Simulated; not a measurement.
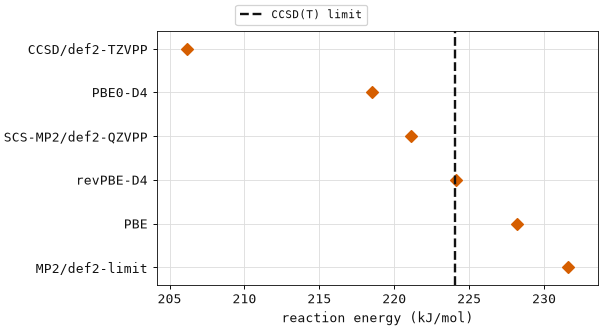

Electronic reaction energy of HS⁻ ([SH-]) → HS ([SH]) [doublet] (SMILES in brackets) at several levels (functionals in def2-TZVPP, with diffuse functions for anions, unless a basis is named), isolated molecules at PBE0-D4 triple-zeta geometries, minima by their frequencies, no zero-point or thermal terms. The line is frozen-core CCSD(T) at the basis limit (scheme: direct). No dispersion term is added to PBE. The distance of CCSD/def2-TZVPP and SCS-MP2/def2-QZVPP to the limit includes basis error. The limit lies 8.4 kJ/mol from CCSD(T)/def2-TZVPP, so the line itself is uncertain by a part of that.

**What do zero-point energy and temperature add?**

Zero-point change 0.2 kJ/mol; at 298.15 K and 1 bar the CCSD(T) limit plus thermal terms gives an enthalpy of reaction of 224.3 and a free energy of 220.8 kJ/mol (harmonic PBE0-D4 modes, ideal gas).

**Give the values.**

```
             level  kJ/mol  less CCSD(T) limit
   CCSD/def2-TZVPP   206.2               −17.9
           PBE0-D4   218.5                −5.5
SCS-MP2/def2-QZVPP   221.1                −3.0
         revPBE-D4   224.1                 0.1
               PBE   228.2                 4.1
    MP2/def2-limit   231.6                 7.5
     CCSD(T) limit   224.1                 0.0
```
